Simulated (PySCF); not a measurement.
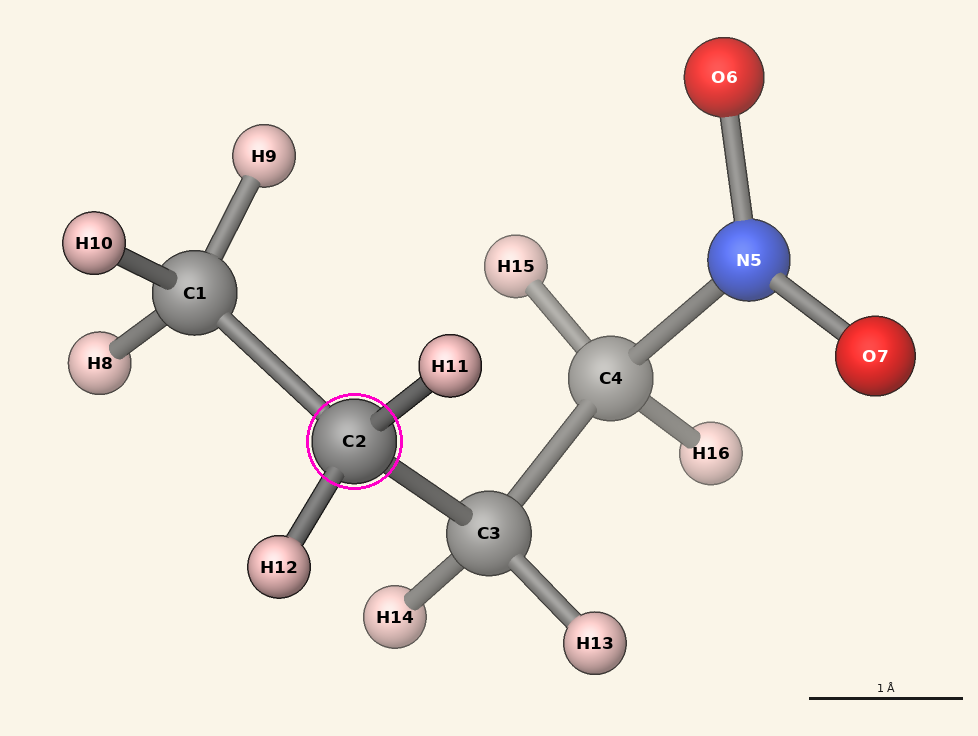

Orthographic view. Atoms fade into the background with distance from the viewer. The geometry was computed by an optimisation with PBE0-D3(BJ)/def2-TZVP. No frequency run is at hand to confirm it as a minimum.

> Which atoms are bonded to the circled atom?

The circled atom is C2; it is bonded to C1, C3, H11, H12.

> What is the shortest path along bonds from the circled atom to H16?

C2–C3–C4–H16, 3 bonds; through space the two are 3.50 Å apart.

> Of C1 and H10, which is nearer the viewer?

H10; the bond to C1 points away from the viewer, so it looks shorter than its 1.09 Å.

Run time: the PBE0-D3(BJ)/def2-TZVP geometry optimisation behind this (16 atoms in its input) took 5.7 min (wall time) on one thread of Arm Neoverse V1, with a peak memory of 1.5 GiB. The host was shared with other jobs.
